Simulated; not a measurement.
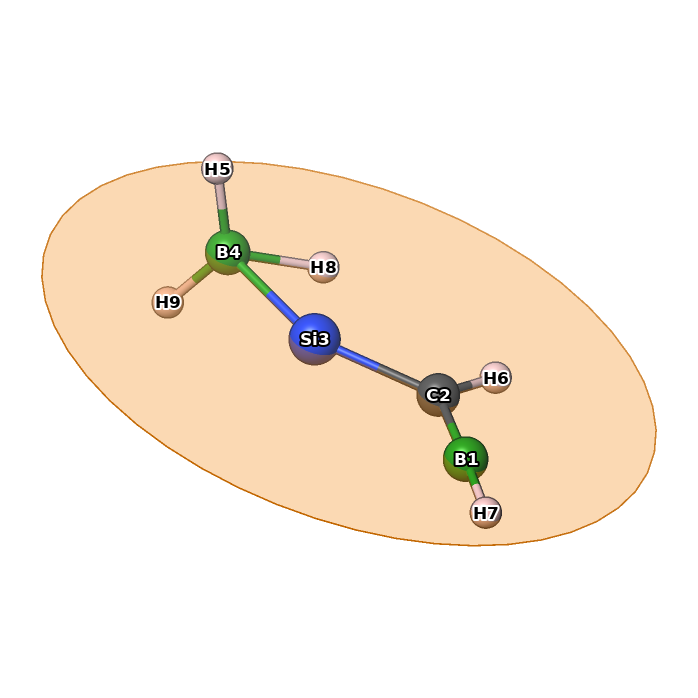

A disc through the centre of mass is drawn in. Depth is shown by fading: the farther an atom, the more it takes the colour of the background. Charge +1, singlet. The computed structure is the end point of a PBE0-D4/def2-TZVP optimisation. No frequency run is at hand to confirm it as a minimum.

Question: Is the plane of the disc a mirror plane of the structure?

Answer: Yes. The reflection leaves B1, C2, Si3, B4, H6, H7, H8 in place and moves H5 ↔ H9. The point group is Cs.

The PBE0-D4/def2-TZVP run behind this (9 atoms in its input) took 56 s of wall time on 2 threads of Arm Neoverse V1. The host was shared, and the program was a development build.
